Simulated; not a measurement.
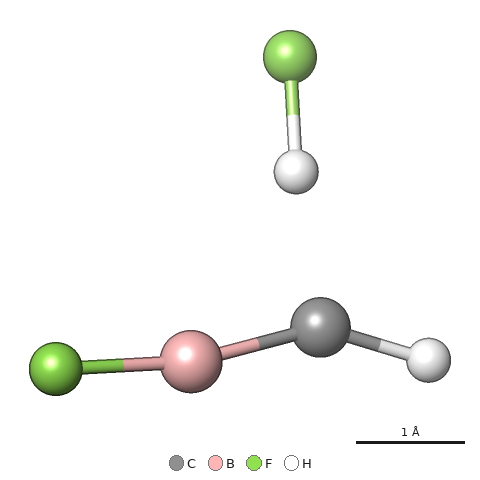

Rendered structure (ball-and-stick style).

The species has charge −1 and is a spin singlet. The computed structure is the end point of a PBE-D4/def2-SVPD optimisation. No frequency run is at hand to confirm it as a minimum.

Describe the molecule.

Formula CH2BF2(-). Judged by distances it falls into 2 fragments: CHBF, HF. This geometry has Cs symmetry. All atoms lie on one plane. Coordination, clear cases only: 1 C bent.

Cost: a run of the calculation behind this (6 atoms in its input) took 32 s of wall time on 2 threads of Arm Neoverse V2. The host was shared, and the program was a development build.
